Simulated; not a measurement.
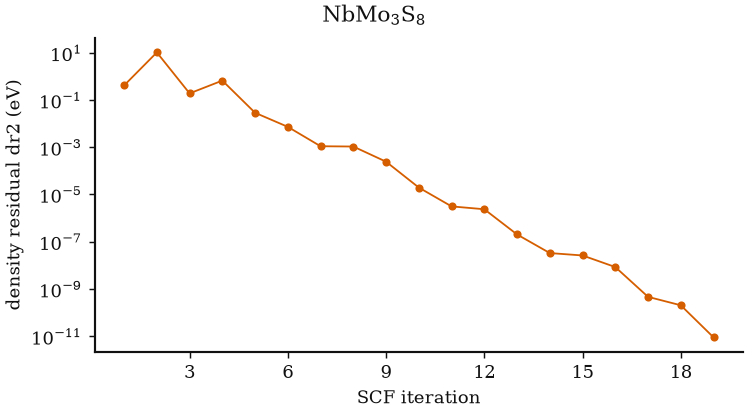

The plot shows the SCF iterations of a calculation: density residual dr2. The starting density is a sum of atomic densities corrected by a trained network.

NbMo$_{3}$S$_{8}$ (12 atoms in the cell), run with an electronic-structure code.

```
crystal:
  lattice:
    - [3.2263457874, 0.0, 0.0]
    - [-1.6131728937, 2.7940974133, 0.0]
    - [0.0, 0.0, 28.4352226664]
  atoms:
    - { symbol: Nb, position: [0.6666666667, 0.3333333333, 0.0] }
    - { symbol: Mo, position: [0.3333333333, 0.6666666667, 0.75643802] }
    - { symbol: Mo, position: [0.3333333333, 0.6666666667, 0.24356198] }
    - { symbol: Mo, position: [0.6666666667, 0.3333333333, 0.5] }
    - { symbol: S, position: [0.3333333333, 0.6666666667, 0.9436155439] }
    - { symbol: S, position: [0.3333333333, 0.6666666667, 0.4455264897] }
    - { symbol: S, position: [0.6666666667, 0.3333333333, 0.7019660273] }
    - { symbol: S, position: [0.6666666667, 0.3333333333, 0.189106274] }
    - { symbol: S, position: [0.3333333333, 0.6666666667, 0.0563844561] }
    - { symbol: S, position: [0.3333333333, 0.6666666667, 0.5544735103] }
    - { symbol: S, position: [0.6666666667, 0.3333333333, 0.810893726] }
    - { symbol: S, position: [0.6666666667, 0.3333333333, 0.2980339727] }
kpoints:
  mp_grid: { grid: [12, 12, 2] }
hamiltonian:
  xc: r2scan
scf:
  occupations: { method: gaussian, width: 0.1 }
  convergence: { dr2_threshold: 1.0e-11 }
  n_extra_bands: 32
output:
  forces: true
  eigenvalues: true
  stress: true
accuracy: high
```

Command:
```bash
dft run input.yaml --threads 4 --pin off --max-ram 8192MiB --backend cpu --events-out ev --progress --plain --runs-dir out
```

**How did this run end?**

Converged, in 19 iterations. The residual falls unevenly and jumps up by a factor of two or more twice on the way down, most sharply at step 2 (by a factor of about 25).

Run time: the run behind this (12 atoms in its input) took 68 s of wall time on 4 threads of Arm Neoverse V2, with a peak memory of 2.2 GiB. The host was shared, so the time is rough. The program was a development build.
